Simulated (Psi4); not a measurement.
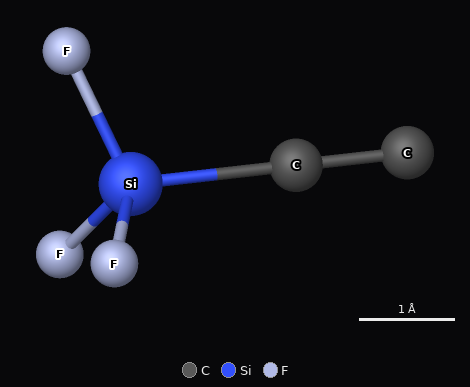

*The structure as given in the input (ball-and-stick view, seen at a tilt).*

Bond lengths as drawn: C–C 1.21 Å, C–Si 1.80 Å and F–Si 1.57 Å.

C2F3Si (charge +1): energy and gradient calculation

C2F3Si, charge +1, computed with M06-L/cc-pVDZ, RKS (Psi4 1.11).

The run did not end well. The geometry is that of the parent species in another charge or spin state. The geometry comes from this level: PBE0-D4/def2-TZVP.

### The input (input.in)
```
memory 2200 MB

molecule {
  1 1
  C     -0.330200    -2.361200     0.703200
  C     -0.165800    -1.214800     0.356500
  Si     0.078600     0.488400    -0.158600
  F     -1.011900     0.906200    -1.204900
  F      1.491100     0.664500    -0.816000
  F     -0.019800     1.452900     1.073600
  symmetry c1
  no_reorient
  no_com
}

set {
  basis                cc-pVDZ
  puream               true
  e_convergence        1e-09
  d_convergence        1e-06
  scf_type             pk
  dft_radial_points    99
  dft_spherical_points 590
  level_shift          0.3
  level_shift_cutoff   1e-09
  maxiter              150
}

e, wfn = gradient("m06-l", return_wfn=True)
oeprop(wfn, "WIBERG_LOWDIN_INDICES", "DIPOLE", "MAYER_INDICES", title="M06-L")
```

Run on 1 thread of Intel Xeon (Sapphire Rapids), 32 GiB of memory available, shared host.

Launch command:
```bash
psi4 -i input.in -o input.out -n 1
```

### Output
```
Psi4 1.11 release

gradient() will perform analytic gradient computation.

   => Loading Basis Set <=

    Name: CC-PVDZ
    Role: ORBITAL
    Keyword: BASIS

         ---------------------------------------------------------
                                   SCF
                              RKS Reference
                        1 Threads,   2098 MiB Core
         ---------------------------------------------------------

  ==> Geometry <==

    Molecular point group: c1
    Full point group: C1

    Geometry (in Angstrom), charge = 1, multiplicity = 1:

       Center              X                  Y                   Z               Mass
    ------------   -----------------  -----------------  -----------------  -----------------
         C           -0.330200000000    -2.361200000000     0.703200000000    12.000000000000
         C           -0.165800000000    -1.214800000000     0.356500000000    12.000000000000
         SI           0.078600000000     0.488400000000    -0.158600000000    27.976926534650
         F           -1.011900000000     0.906200000000    -1.204900000000    18.998403162730
         F            1.491100000000     0.664500000000    -0.816000000000    18.998403162730
         F           -0.019800000000     1.452900000000     1.073600000000    18.998403162730

  Running in c1 symmetry.

  Rotational constants: A =      0.13702  B =      0.07405  C =      0.07404 [cm^-1]
  Rotational constants: A =   4107.83643  B =   2219.88250  C =   2219.67639 [MHz]
  Nuclear repulsion =  286.699050461002571

  Charge       = 1
  Multiplicity = 1
  Electrons    = 52
  Nalpha       = 26
  Nbeta        = 26

  ==> Algorithm <==

  SCF Algorithm Type is PK.
  DIIS enabled.
  MOM disabled.
  Fractional occupation disabled.
  Guess Type is SAD.
  Energy threshold   = 1.00e-09
  Density threshold  = 1.00e-06
  Integral threshold = 1.00e-12

  ==> Primary Basis <==

  Basis Set: CC-PVDZ
    Blend: CC-PVDZ
    Number of shells: 38
    Number of basis functions: 88
    Number of Cartesian functions: 94
    Spherical Harmonics?: true
    Max angular momentum: 2

  ==> DFT Potential <==

   => LibXC <=

    Version 7.1.2

   => Composite Functional: M06-L <=

    M06-L Meta-GGA XC Functional

    Deriv               =              1
    GGA                 =           TRUE
    Meta                =           TRUE

    Exchange Hybrid     =          FALSE
    MP2 Hybrid          =          FALSE

   => Exchange Functionals <=

    1.0000   XC_MGGA_X_M06_L

   => Correlation Functionals <=

    1.0000   XC_MGGA_C_M06_L

   => LibXC Density Thresholds  <==

    XC_MGGA_C_M06_L:  1.00E-12
    XC_MGGA_X_M06_L:  1.00E-15

   => Molecular Quadrature <=

    Radial Scheme          =       TREUTLER
    Pruning Scheme         =           NONE
    Nuclear Scheme         =       TREUTLER

    Blocking Scheme        =         OCTREE
    BS radius alpha        =              1
    Pruning alpha          =              1
    Radial Points          =             99
    Spherical Points       =            590
    Total Points           =         334438
    Total Blocks           =           2433
    Max Points             =            256
    Max Functions          =             88
    Weights Tolerance      =       1.00E-15

  ==> Integral Setup <==

  Using in-core PK algorithm.
   Calculation information:
      Number of atoms:                   6
      Number of AO shells:              38
      Number of primitives:            160
      Number of atomic orbitals:        94
      Number of basis functions:        88

      Integral cutoff                 1.00e-12
      Number of threads:                 1

  Performing in-core PK
  Using 15338972 doubles for integral storage.
  We computed 255114 shell quartets total.
  Whereas there are 274911 unique shell quartets.

  ==> DiskJK: Disk-Based J/K Matrices <==

    J tasked:                  Yes
    K tasked:                   No
    wK tasked:                  No
    Memory [MiB]:              457
    Schwarz Cutoff:          1E-12

  Cached 50.0% of DFT collocation blocks in 0.809 [GiB].

  Minimum eigenvalue in the overlap matrix is 2.0227588701E-03.
  Reciprocal condition number of the overlap matrix is 5.3477914250E-04.
    Using symmetric orthogonalization.

  ==> Pre-Iterations <==

  SCF Guess: Superposition of Atomic Densities via on-the-fly atomic UHF (no occupation information).

   -------------------------
    Irrep   Nso     Nmo
   -------------------------
     A         88      88
   -------------------------
    Total      88      88
   -------------------------

  ==> Iterations <==

                        Total Energy        Delta E     RMS |[F,P]|

   @RKS iter SAD:  -664.57975415772250   -6.64580e+02   0.00000e+00
   @RKS iter   1:  -664.31465558088973    2.65099e-01   9.76614e-03 ADIIS/DIIS/SHIFT
   @RKS iter   2:  -663.41770600810923    8.96950e-01   1.90298e-02 ADIIS/DIIS/SHIFT
   @RKS iter   3:  -664.36690921625598   -9.49203e-01   9.06412e-03 ADIIS/DIIS/SHIFT
   @RKS iter   4:  -664.62287157765866   -2.55962e-01   3.75643e-03 ADIIS/DIIS/SHIFT
   @RKS iter   5:  -664.67673415095373   -5.38626e-02   1.13221e-03 ADIIS/DIIS/SHIFT
   @RKS iter   6:  -664.68310827432049   -6.37412e-03   3.45853e-04 ADIIS/DIIS/SHIFT
   @RKS iter   7:  -664.68411878545362   -1.01051e-03   1.37688e-04 ADIIS/DIIS/SHIFT
   @RKS iter   8:  -664.68435569561439   -2.36910e-04   6.26498e-05 DIIS/SHIFT
   @RKS iter   9:  -664.68441953080571   -6.38352e-05   6.86987e-05 DIIS/SHIFT
   @RKS iter  10:  -664.68446086767653   -4.13369e-05   5.95225e-05 DIIS/SHIFT
   @RKS iter  11:  -664.68448418116952   -2.33135e-05   4.94381e-05 DIIS/SHIFT
   @RKS iter  12:  -664.68449490435762   -1.07232e-05   4.59406e-05 DIIS/SHIFT
   @RKS iter  13:  -664.68450250359672   -7.59924e-06   4.04894e-05 DIIS/SHIFT
   @RKS iter  14:  -664.68450713891889   -4.63532e-06   3.63257e-05 DIIS/SHIFT
   @RKS iter  15:  -664.68451003380494   -2.89489e-06   3.28989e-05 DIIS/SHIFT
   @RKS iter  16:  -664.68451220881423   -2.17501e-06   2.92548e-05 DIIS/SHIFT
   @RKS iter  17:  -664.68451365520252   -1.44639e-06   2.65153e-05 DIIS/SHIFT
   @RKS iter  18:  -664.68451501775098   -1.36255e-06   2.27734e-05 DIIS/SHIFT
   @RKS iter  19:  -664.68451582209559   -8.04345e-07   2.04200e-05 DIIS/SHIFT
   @RKS iter  20:  -664.68451628945525   -4.67360e-07   1.88600e-05 DIIS/SHIFT
   @RKS iter  21:  -664.68451670558693   -4.16132e-07   1.72678e-05 DIIS/SHIFT
   @RKS iter  22:  -664.68451704332779   -3.37741e-07   1.57783e-05 DIIS/SHIFT
   @RKS iter  23:  -664.68451733691131   -2.93584e-07   1.43176e-05 DIIS/SHIFT
   @RKS iter  24:  -664.68451758269293   -2.45782e-07   1.29666e-05 DIIS/SHIFT
   @RKS iter  25:  -664.68451786002345   -2.77331e-07   1.10113e-05 DIIS/SHIFT
   @RKS iter  26:  -664.68451807061945   -2.10596e-07   9.32580e-06 DIIS/SHIFT
   @RKS iter  27:  -664.68451823587804   -1.65259e-07   7.81166e-06 DIIS/SHIFT
   @RKS iter  28:  -664.68451834574637   -1.09868e-07   6.66058e-06 DIIS/SHIFT
   @RKS iter  29:  -664.68451842849618   -8.27498e-08   5.64457e-06 DIIS/SHIFT
   @RKS iter  30:  -664.68451847962183   -5.11257e-08   4.95352e-06 DIIS/SHIFT
   @RKS iter  31:  -664.68451852096655   -4.13447e-08   4.28700e-06 DIIS/SHIFT
   @RKS iter  32:  -664.68451855049034   -2.95238e-08   3.74976e-06 DIIS/SHIFT
   @RKS iter  33:  -664.68451857096534   -2.04750e-08   3.32635e-06 DIIS/SHIFT
   @RKS iter  34:  -664.68451858694061   -1.59753e-08   2.95021e-06 DIIS/SHIFT
```

### What the run reported

```tsv
quantity	value
outcome	stopped at the time limit
wall time	62 s
peak memory	1.3 GiB
```

### Diagnosis

The run was cut off by its time limit, so the output is incomplete. Further notes kept with the run: occupations held by overlap or a lasting level shift; may not be the lowest state.
